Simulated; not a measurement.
**BO2 (element-swapped structure): how the settings move a single-point run**

Aim: see which settings change the result for BO2 (element-swapped structure), by how much, and at what cost.

Program: an electronic-structure code. Level of theory: reference: DFT PBEsol, plane waves, PAW, scalar-relativistic, no spin polarisation. These are calculated values, not measurements.

## Step 1: The structure to begin with

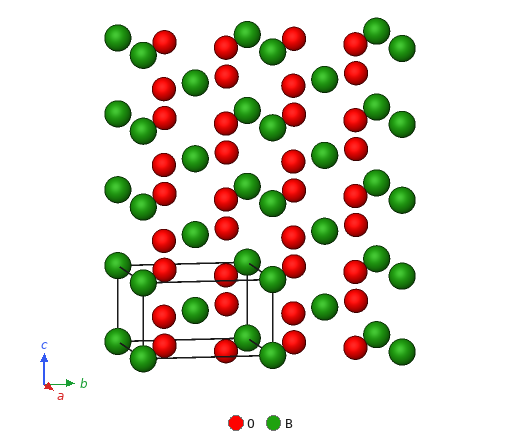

Start, viewed slightly off an axis; oxygen red, boron green. 1×2×4 cells are drawn. Atoms on the faces are drawn again on the opposite ones.

Coordinates:

```
O B
1.0
     4.26280    0.00000    0.00000
     0.00000    4.26280    0.00000
     0.00000    0.00000    2.47433
O B
4 2
Direct
  0.30180 0.30180 0.00000
  0.19820 0.80180 0.50000
  0.69820 0.69820 0.00000
  0.80180 0.19820 0.50000
  0.00000 0.00000 0.00000
  0.50000 0.50000 0.50000
```

## Step 2: Reference

input.yaml reads:

```yaml
crystal:
  lattice:
    - [4.262797, 0.0, 0.0]
    - [0.0, 4.262797, 0.0]
    - [0.0, 0.0, 2.474327]
  atoms:
    - { symbol: O, position: [0.3018, 0.3018, 0.0] }
    - { symbol: O, position: [0.1982, 0.8018, 0.5] }
    - { symbol: O, position: [0.6982, 0.6982, 0.0] }
    - { symbol: O, position: [0.8018, 0.1982, 0.5] }
    - { symbol: B, position: [0.0, 0.0, 0.0] }
    - { symbol: B, position: [0.5, 0.5, 0.5] }
  symmetry: { tolerance: 0.0003 }
kpoints:
  mp_grid: { grid: [4, 4, 7], shift: [0, 0, 0] }
magnetization:
  spin_polarized: false
scf:
  occupations: { method: gaussian, width: 0.0207 }
hamiltonian:
  pseudopotentials: { kind: paw }
  xc: pbesol
basis:
  ecutwfc: 420
output:
  forces: true
  stress: true
  eigenvalues: true
```

Command:

```console
> dft run input.yaml --threads 1 --pin off --max-ram 2560MiB --backend cpu --events-out ev --progress --plain --runs-dir out
```

What it wrote:

```text
Warning: RAYON_NUM_THREADS=1 ignored (pool sized by the plan → 1); use --threads N
Engine: dft, aarch64-unknown-linux-gnu
Pseudopotentials: kind: paw
Pseudopotential: O, paw, valence charge 6, recommended cutoff 420 eV (normal), O.paw
Pseudopotential: B, paw, valence charge 3, recommended cutoff 420 eV (normal), B.paw
Functional definition: PBEsol
  exchange = pbesol_x
  correlation = pbesol_c
Crystal: 6 atoms, lattice volume = 44.962 Å³
Basis set: ecut = 420 eV, 849 PW (Γ), exchange–correlation on 60×60×36 points (8 copies of the dense FFT grid, shifted against one another)
Bands: 21, of which v1, the nominal top of the filled ones, is band 15 counted from 1 (14 counted from 0)
Symmetry: 16 space group operations
Space group: P42/mnm (ITA 136), of the structure as read, at distance tolerance 1.1e-3 Å
k-points: 24 of 112
Non-local potential: O, projectors of the file, l = 0: 2, l = 1: 2, l = 2: 1
Non-local potential: B, projectors of the file, l = 0: 2, l = 1: 2, l = 2: 1
PAW form: soft (Blöchl's): semilocal exchange-correlation on the pseudo side does not see the compensation charge
PAW frozen core: O, regenerated for the run's functional, and the local potential with it (the file was generated under x = pbe(κ = 0.804, μ = 0.2195149727645171), c = pbe(β = 0.06672455060314922))
PAW frozen core: B, regenerated for the run's functional, and the local potential with it (the file was generated under x = pbe(κ = 0.804, μ = 0.2195149727645171), c = pbe(β = 0.06672455060314922))
PAW one-centre angular grid: O, 110 points (default); XC on 64 Gauss nodes
PAW one-centre angular grid: B, 110 points (default); XC on 64 Gauss nodes
Initial density: superposition of atomic densities (neutral atoms: chi_scale 0, normalization atom), corrected by the library's trained network
Initial wavefunctions: pseudopotential atomic-orbital guess
Functional: x = pbesol(κ = 0.804, μ = 0.12345679012345678), c = pbesol(β = 0.046)
SCF iter   1: F=—  HF=-2542.857415 eV  |F-HF|=—  |Δ(HF+E_count)|=         —  Δρ=1.27e-2  dr2=3.79e-2  ethr=1.77e-3  ⟨swp⟩=6.2  Hψ=2305  notcnv=0
preconditioner: auto → none  [insulator: Δε(μ)=0.148 eV  Ē_g=14.976 eV  σ=0.021 eV  W_gap=0.50  n_scr=10 (ndim 8)  ℏωp=30.3 eV  f_vac=0.000  D(μ)=11.61/eV (n_scr^D=248)  ε∞_Penn≈5.1]
SCF iter   2: F=—  HF=-2542.845984 eV  |F-HF|=—  |Δ(HF+E_count)|=   1.14e-2  Δρ=3.69e-3  dr2=1.88e-3  ethr=1.26e-4  ⟨swp⟩=2.9  Hψ=1134  notcnv=0  defer=44
SCF iter   3: F=—  HF=-2542.845740 eV  |F-HF|=—  |Δ(HF+E_count)|=   2.44e-4  Δρ=1.11e-3  dr2=1.88e-4  ethr=6.26e-6  ⟨swp⟩=2.2  Hψ=798  notcnv=0  defer=20
automatic band count: iteration 3 solves 20 bands in place of 21: the levels show a gap, and the empty bands left out lie too high to hold charge; the band table lists the bands solved (type scf.n_extra_bands for more)
SCF iter   4: F=—  HF=-2542.845749 eV  |F-HF|=—  |Δ(HF+E_count)|=   9.47e-6  Δρ=3.63e-4  dr2=1.53e-5  ethr=6.27e-7  ⟨swp⟩=2.0  Hψ=786  notcnv=0  defer=20
SCF iter   5: F=—  HF=-2542.845622 eV  |F-HF|=—  |Δ(HF+E_count)|=   1.28e-4  Δρ=5.21e-5  dr2=2.36e-7  ethr=5.09e-8  ⟨swp⟩=2.0  Hψ=807  notcnv=0  defer=20
SCF iter   6: F=-2542.845622 eV  HF=-2542.845622 eV  |F-HF|=2.92e-10  |Δ(HF+E_count)|=   3.98e-7  Δρ=2.23e-6  dr2=7.19e-10  ethr=3.33e-10  ⟨swp⟩=5.8  Hψ=1972  notcnv=0
SCF 1 converged in 6 iterations: F = -2542.845622 eV  dr2 = 7.19e-10
SCF converged after 6 iterations
Free energy (F): -2542.845622 eV
Harris-Foulkes:  -2542.845622 eV  (|F-HF|=2.92e-10)
Internal energy: -2542.842943 eV  (E = F + TS)
E sigma→0 (E₀):  -2542.844282 eV
Entropy (-TS):   -0.002679 eV (-0.447 meV/atom)
Fermi energy:    5.970847 eV
--- Per-component energies (eV) ---
  E_band       = -34.982628
  E_kinetic    = 770.752671
  E_local      = -1198.069580  (includes V_loc(G=0)·N_el)
  E_nonlocal   = 212.911610
  E_hartree    = 381.015305
  E_xc         = -346.756380
  E_vxc        = -439.189338  (∫ρ·V_xc dr)
  E_paw        = -756.099482  (= ΣΔE_a)
  E_vpaw       = -143.427446  (= ΣTr[D̂ρ^β])
  E_aug_tail   = 0.009274  (compensation charges beyond the density's cutoff)
  E_ewald      = -1606.776934
  E_core_change = 0.170574  (= ΣΔE_core)
  E_smearing   = -0.002679  (= −TS)
  E_closure    = -0.000000  (closes the sum)
  Σ components = -2542.845622   (vs F -2542.845622, Δ=0.00e0)
--- Forces (eV/Å), atoms counted from 1 ---
  atom   1  O      1.46990855     1.46990855     0.00000000
  atom   2  O     -1.46990855     1.46990855     0.00000000
  atom   3  O     -1.46990855    -1.46990855     0.00000000
  atom   4  O      1.46990855    -1.46990855     0.00000000
  atom   5  B      0.00000000     0.00000000     0.00000000
  atom   6  B      0.00000000    -0.00000000     0.00000000
  max |Σ_I F_I| component: 8.88e-16 eV/Å
--- Stress (GPa, compression-positive) ---
      -43.997866       0.000000       0.000000
        0.000000     -43.997866       0.000000
        0.000000       0.000000     -27.177923
  P = ⅓ Tr σ = -38.3912 GPa (-383.912 kbar)
--- Band table (eV; the first three rows and the last of 24) ---
  k-point 0: bands = ["-14.5620", "-11.5001", "-11.5001", "-10.7229", "-3.0521", "0.5933", "0.5933", "1.3470", "3.2014", "3.7158", "5.5223", "5.8809", "5.8809", "6.3657", "6.3657", "7.1224", "11.8098", "14.5856", "14.5856", "15.8037"]
  k-point 1: bands = ["-14.2686", "-11.2801", "-11.2801", "-10.6635", "-2.8949", "0.8938", "0.8938", "1.6626", "2.3343", "3.1463", "4.5507", "4.5507", "4.6009", "6.3625", "6.3625", "6.9459", "12.4431", "15.2974", "15.2974", "15.7295"]
  k-point 2: bands = ["-13.4403", "-10.7251", "-10.7251", "-10.6708", "-2.5573", "1.1165", "1.2441", "1.6110", "1.6110", "2.4294", "2.4294", "2.5579", "3.3997", "5.9492", "5.9492", "6.3444", "13.0906", "16.0237", "16.0237", "16.0580"]
  k-point 23: bands = ["-11.4974", "-11.4974", "-10.3927", "-10.3927", "-2.4671", "-2.4671", "-0.2662", "-0.2662", "3.1209", "3.1209", "3.2684", "3.2684", "5.5983", "5.5983", "5.6607", "5.6607", "12.7098", "12.7098", "16.0786", "16.0786"]
```

Wall time 1.6 s (1 thread of an Arm CPU, shared host); peak memory 0.28 GiB.

## Step 3: Changing settings: ecutwfc 550 eV

Changes to input.yaml since step 2:

```diff
@@ -23,3 +23,3 @@
 basis:
-  ecutwfc: 420
+  ecutwfc: "550 eV"
 output:
```

Command:

```console
> dft run input.yaml --threads 1 --pin off --max-ram 2560MiB --backend cpu --events-out ev --progress --plain --runs-dir out
```

What it wrote:

```text
Warning: RAYON_NUM_THREADS=1 ignored (pool sized by the plan → 1); use --threads N
Engine: dft, aarch64-unknown-linux-gnu
Pseudopotentials: kind: paw
Pseudopotential: O, paw, valence charge 6, recommended cutoff 420 eV (normal), O.paw
Pseudopotential: B, paw, valence charge 3, recommended cutoff 420 eV (normal), B.paw
Functional definition: PBEsol
  exchange = pbesol_x
  correlation = pbesol_c
Crystal: 6 atoms, lattice volume = 44.962 Å³
Basis set: ecut = 550 eV, 1317 PW (Γ), exchange–correlation on 72×72×40 points (8 copies of the dense FFT grid, shifted against one another)
Bands: 21, of which v1, the nominal top of the filled ones, is band 15 counted from 1 (14 counted from 0)
Symmetry: 16 space group operations
Space group: P42/mnm (ITA 136), of the structure as read, at distance tolerance 1.1e-3 Å
k-points: 24 of 112
Non-local potential: O, projectors of the file, l = 0: 2, l = 1: 2, l = 2: 1
Non-local potential: B, projectors of the file, l = 0: 2, l = 1: 2, l = 2: 1
PAW form: soft (Blöchl's): semilocal exchange-correlation on the pseudo side does not see the compensation charge
PAW frozen core: O, regenerated for the run's functional, and the local potential with it (the file was generated under x = pbe(κ = 0.804, μ = 0.2195149727645171), c = pbe(β = 0.06672455060314922))
PAW frozen core: B, regenerated for the run's functional, and the local potential with it (the file was generated under x = pbe(κ = 0.804, μ = 0.2195149727645171), c = pbe(β = 0.06672455060314922))
PAW one-centre angular grid: O, 110 points (default); XC on 64 Gauss nodes
PAW one-centre angular grid: B, 110 points (default); XC on 64 Gauss nodes
Initial density: superposition of atomic densities (neutral atoms: chi_scale 0, normalization atom), corrected by the library's trained network
Initial wavefunctions: pseudopotential atomic-orbital guess
Functional: x = pbesol(κ = 0.804, μ = 0.12345679012345678), c = pbesol(β = 0.046)
SCF iter   1: F=—  HF=-2542.885184 eV  |F-HF|=—  |Δ(HF+E_count)|=         —  Δρ=1.24e-2  dr2=3.63e-2  ethr=1.77e-3  ⟨swp⟩=6.3  Hψ=2341  notcnv=0
preconditioner: auto → none  [insulator: Δε(μ)=0.148 eV  Ē_g=14.976 eV  σ=0.021 eV  W_gap=0.51  n_scr=10 (ndim 8)  ℏωp=30.3 eV  f_vac=0.000  D(μ)=11.70/eV (n_scr^D=248)  ε∞_Penn≈5.1]
SCF iter   2: F=—  HF=-2542.874696 eV  |F-HF|=—  |Δ(HF+E_count)|=   1.05e-2  Δρ=3.74e-3  dr2=1.91e-3  ethr=1.21e-4  ⟨swp⟩=2.9  Hψ=1130  notcnv=0  defer=44
SCF iter   3: F=—  HF=-2542.874474 eV  |F-HF|=—  |Δ(HF+E_count)|=   2.21e-4  Δρ=1.16e-3  dr2=1.96e-4  ethr=6.36e-6  ⟨swp⟩=2.1  Hψ=771  notcnv=0  defer=20
automatic band count: iteration 3 solves 20 bands in place of 21: the levels show a gap, and the empty bands left out lie too high to hold charge; the band table lists the bands solved (type scf.n_extra_bands for more)
SCF iter   4: F=—  HF=-2542.874484 eV  |F-HF|=—  |Δ(HF+E_count)|=   9.63e-6  Δρ=3.79e-4  dr2=1.55e-5  ethr=6.52e-7  ⟨swp⟩=2.0  Hψ=770  notcnv=0  defer=20
SCF iter   5: F=—  HF=-2542.874538 eV  |F-HF|=—  |Δ(HF+E_count)|=   5.38e-5  Δρ=5.31e-5  dr2=2.30e-7  ethr=5.16e-8  ⟨swp⟩=2.0  Hψ=771  notcnv=0  defer=20
SCF iter   6: F=-2542.874538 eV  HF=-2542.874538 eV  |F-HF|=5.08e-10  |Δ(HF+E_count)|=   3.18e-7  Δρ=1.89e-6  dr2=5.72e-10  ethr=3.33e-10  ⟨swp⟩=6.0  Hψ=1995  notcnv=0
SCF 1 converged in 6 iterations: F = -2542.874538 eV  dr2 = 5.72e-10
SCF converged after 6 iterations
Free energy (F): -2542.874538 eV
Harris-Foulkes:  -2542.874538 eV  (|F-HF|=5.08e-10)
Internal energy: -2542.871868 eV  (E = F + TS)
E sigma→0 (E₀):  -2542.873203 eV
Entropy (-TS):   -0.002671 eV (-0.445 meV/atom)
Fermi energy:    5.971460 eV
--- Per-component energies (eV) ---
  E_band       = -34.948264
  E_kinetic    = 769.941235
  E_local      = -1198.001627  (includes V_loc(G=0)·N_el)
  E_nonlocal   = 213.622131
  E_hartree    = 381.016565
  E_xc         = -346.557547
  E_vxc        = -438.929726  (∫ρ·V_xc dr)
  E_paw        = -756.288664  (= ΣΔE_a)
  E_vpaw       = -143.615464  (= ΣTr[D̂ρ^β])
  E_aug_tail   = 0.002400  (compensation charges beyond the density's cutoff)
  E_ewald      = -1606.776934
  E_core_change = 0.170574  (= ΣΔE_core)
  E_smearing   = -0.002671  (= −TS)
  E_closure    = -0.000000  (closes the sum)
  Σ components = -2542.874538   (vs F -2542.874538, Δ=0.00e0)
--- Forces (eV/Å), atoms counted from 1 ---
  atom   1  O      1.46987474     1.46987474     0.00000000
  atom   2  O     -1.46987474     1.46987474     0.00000000
  atom   3  O     -1.46987474    -1.46987474     0.00000000
  atom   4  O      1.46987474    -1.46987474     0.00000000
  atom   5  B      0.00000000     0.00000000     0.00000000
  atom   6  B      0.00000000    -0.00000000     0.00000000
  max |Σ_I F_I| component: 2.22e-16 eV/Å
--- Stress (GPa, compression-positive) ---
      -44.032803       0.000000       0.000000
        0.000000     -44.032803       0.000000
        0.000000       0.000000     -27.160610
  P = ⅓ Tr σ = -38.4087 GPa (-384.087 kbar)
--- Band table (eV; the first three rows and the last of 24) ---
  k-point 0: bands = ["-14.5603", "-11.4980", "-11.4980", "-10.7205", "-3.0509", "0.5937", "0.5937", "1.3470", "3.2020", "3.7159", "5.5212", "5.8806", "5.8806", "6.3662", "6.3662", "7.1214", "11.8124", "14.5872", "14.5872", "15.8045"]
  k-point 1: bands = ["-14.2668", "-11.2779", "-11.2779", "-10.6610", "-2.8937", "0.8947", "0.8947", "1.6629", "2.3351", "3.1471", "4.5517", "4.5517", "4.6022", "6.3633", "6.3633", "6.9463", "12.4457", "15.2990", "15.2990", "15.7304"]
  k-point 2: bands = ["-13.4385", "-10.7228", "-10.7228", "-10.6684", "-2.5564", "1.1178", "1.2449", "1.6119", "1.6119", "2.4302", "2.4302", "2.5583", "3.4007", "5.9495", "5.9495", "6.3452", "13.0923", "16.0247", "16.0247", "16.0600"]
  k-point 23: bands = ["-11.4951", "-11.4951", "-10.3903", "-10.3903", "-2.4659", "-2.4659", "-0.2654", "-0.2654", "3.1220", "3.1220", "3.2699", "3.2699", "5.5995", "5.5995", "5.6611", "5.6611", "12.7118", "12.7118", "16.0794", "16.0794"]
```

It took 1.7 s on 1 thread of an Arm CPU, shared host; peak memory 0.31 GiB.

Changing the cutoff moves the energy by -4.8 meV/atom. More plane waves (550 against 420 eV) lower the energy, so the reference carries about that much basis error.

## Step 4: Changing settings: preconditioner local_kerker

Changes to input.yaml since step 2:

```diff
@@ -19,2 +19,3 @@
   occupations: { method: gaussian, width: 0.0207 }
+  mixing: { preconditioner: local_kerker }
 hamiltonian:
```

Command:

```console
> dft run input.yaml --threads 1 --pin off --max-ram 2560MiB --backend cpu --events-out ev --progress --plain --runs-dir out
```

What it wrote:

```text
Warning: RAYON_NUM_THREADS=1 ignored (pool sized by the plan → 1); use --threads N
Engine: dft, aarch64-unknown-linux-gnu
Pseudopotentials: kind: paw
Pseudopotential: O, paw, valence charge 6, recommended cutoff 420 eV (normal), O.paw
Pseudopotential: B, paw, valence charge 3, recommended cutoff 420 eV (normal), B.paw
Functional definition: PBEsol
  exchange = pbesol_x
  correlation = pbesol_c
Crystal: 6 atoms, lattice volume = 44.962 Å³
Basis set: ecut = 420 eV, 849 PW (Γ), exchange–correlation on 60×60×36 points (8 copies of the dense FFT grid, shifted against one another)
Bands: 21, of which v1, the nominal top of the filled ones, is band 15 counted from 1 (14 counted from 0)
Symmetry: 16 space group operations
Space group: P42/mnm (ITA 136), of the structure as read, at distance tolerance 1.1e-3 Å
k-points: 24 of 112
Non-local potential: O, projectors of the file, l = 0: 2, l = 1: 2, l = 2: 1
Non-local potential: B, projectors of the file, l = 0: 2, l = 1: 2, l = 2: 1
PAW form: soft (Blöchl's): semilocal exchange-correlation on the pseudo side does not see the compensation charge
PAW frozen core: O, regenerated for the run's functional, and the local potential with it (the file was generated under x = pbe(κ = 0.804, μ = 0.2195149727645171), c = pbe(β = 0.06672455060314922))
PAW frozen core: B, regenerated for the run's functional, and the local potential with it (the file was generated under x = pbe(κ = 0.804, μ = 0.2195149727645171), c = pbe(β = 0.06672455060314922))
PAW one-centre angular grid: O, 110 points (default); XC on 64 Gauss nodes
PAW one-centre angular grid: B, 110 points (default); XC on 64 Gauss nodes
Initial density: superposition of atomic densities (neutral atoms: chi_scale 0, normalization atom), corrected by the library's trained network
Initial wavefunctions: pseudopotential atomic-orbital guess
Functional: x = pbesol(κ = 0.804, μ = 0.12345679012345678), c = pbesol(β = 0.046)
SCF iter   1: F=—  HF=-2542.857415 eV  |F-HF|=—  |Δ(HF+E_count)|=         —  Δρ=1.27e-2  dr2=3.79e-2  ethr=1.77e-3  ⟨swp⟩=6.2  Hψ=2305  notcnv=0
SCF iter   2: F=—  HF=-2542.846269 eV  |F-HF|=—  |Δ(HF+E_count)|=   1.11e-2  Δρ=3.67e-3  dr2=2.64e-3  ethr=1.26e-4  ⟨swp⟩=2.9  Hψ=1118  notcnv=0  defer=44
SCF iter   3: F=—  HF=-2542.845847 eV  |F-HF|=—  |Δ(HF+E_count)|=   4.23e-4  Δρ=1.49e-3  dr2=5.30e-4  ethr=8.80e-6  ⟨swp⟩=2.5  Hψ=761  notcnv=0  defer=20
automatic band count: iteration 3 solves 20 bands in place of 21: the levels show a gap, and the empty bands left out lie too high to hold charge; the band table lists the bands solved (type scf.n_extra_bands for more)
SCF iter   4: F=—  HF=-2542.845757 eV  |F-HF|=—  |Δ(HF+E_count)|=   9.02e-5  Δρ=3.24e-4  dr2=1.32e-5  ethr=1.77e-6  ⟨swp⟩=2.8  Hψ=847  notcnv=0  defer=20
SCF iter   5: F=—  HF=-2542.845622 eV  |F-HF|=—  |Δ(HF+E_count)|=   1.35e-4  Δρ=7.21e-5  dr2=6.37e-7  ethr=4.39e-8  ⟨swp⟩=1.7  Hψ=603  notcnv=0  defer=20
SCF iter   6: F=-2542.845622 eV  HF=-2542.845622 eV  |F-HF|=5.01e-9  |Δ(HF+E_count)|=   1.82e-7  Δρ=6.96e-6  dr2=9.69e-9  ethr=3.33e-10  ⟨swp⟩=6.0  Hψ=1988  notcnv=0
SCF 1 converged in 6 iterations: F = -2542.845622 eV  dr2 = 9.69e-9
SCF converged after 6 iterations
Free energy (F): -2542.845622 eV
Harris-Foulkes:  -2542.845622 eV  (|F-HF|=5.01e-9)
Internal energy: -2542.842943 eV  (E = F + TS)
E sigma→0 (E₀):  -2542.844282 eV
Entropy (-TS):   -0.002680 eV (-0.447 meV/atom)
Fermi energy:    5.970894 eV
--- Per-component energies (eV) ---
  E_band       = -34.981167
  E_kinetic    = 770.752295
  E_local      = -1198.068488  (includes V_loc(G=0)·N_el)
  E_nonlocal   = 212.911404
  E_hartree    = 381.014630
  E_xc         = -346.756348
  E_vxc        = -439.189297  (∫ρ·V_xc dr)
  E_paw        = -756.099348  (= ΣΔE_a)
  E_vpaw       = -143.427337  (= ΣTr[D̂ρ^β])
  E_aug_tail   = 0.009274  (compensation charges beyond the density's cutoff)
  E_ewald      = -1606.776934
  E_core_change = 0.170574  (= ΣΔE_core)
  E_smearing   = -0.002680  (= −TS)
  E_closure    = 0.000000  (closes the sum)
  Σ components = -2542.845622   (vs F -2542.845622, Δ=0.00e0)
--- Forces (eV/Å), atoms counted from 1 ---
  atom   1  O      1.46989815     1.46989815     0.00000000
  atom   2  O     -1.46989815     1.46989815     0.00000000
  atom   3  O     -1.46989815    -1.46989815     0.00000000
  atom   4  O      1.46989815    -1.46989815     0.00000000
  atom   5  B      0.00000000     0.00000000     0.00000000
  atom   6  B      0.00000000    -0.00000000     0.00000000
  max |Σ_I F_I| component: 2.22e-16 eV/Å
--- Stress (GPa, compression-positive) ---
      -43.997421       0.000000       0.000000
        0.000000     -43.997421       0.000000
        0.000000       0.000000     -27.178864
  P = ⅓ Tr σ = -38.3912 GPa (-383.912 kbar)
--- Band table (eV; the first three rows and the last of 24) ---
  k-point 0: bands = ["-14.5619", "-11.5001", "-11.5001", "-10.7229", "-3.0520", "0.5933", "0.5933", "1.3470", "3.2015", "3.7159", "5.5224", "5.8809", "5.8809", "6.3657", "6.3657", "7.1224", "11.8098", "14.5856", "14.5856", "15.8038"]
  k-point 1: bands = ["-14.2685", "-11.2801", "-11.2801", "-10.6634", "-2.8948", "0.8939", "0.8939", "1.6626", "2.3343", "3.1463", "4.5507", "4.5507", "4.6009", "6.3625", "6.3625", "6.9460", "12.4432", "15.2974", "15.2974", "15.7295"]
  k-point 2: bands = ["-13.4403", "-10.7250", "-10.7250", "-10.6707", "-2.5573", "1.1166", "1.2441", "1.6111", "1.6111", "2.4295", "2.4295", "2.5579", "3.3997", "5.9492", "5.9492", "6.3444", "13.0906", "16.0238", "16.0238", "16.0580"]
  k-point 23: bands = ["-11.4973", "-11.4973", "-10.3927", "-10.3927", "-2.4670", "-2.4670", "-0.2662", "-0.2662", "3.1210", "3.1210", "3.2684", "3.2684", "5.5984", "5.5984", "5.6607", "5.6607", "12.7098", "12.7098", "16.0787", "16.0787"]
```

It took 1.2 s on 1 thread of an Arm CPU, shared host; peak memory 0.28 GiB.

Energy and cycle count are those of the reference, so the change (mixing) left the result and the number of cycles as they were.

(Continued in part 2 of 2.)
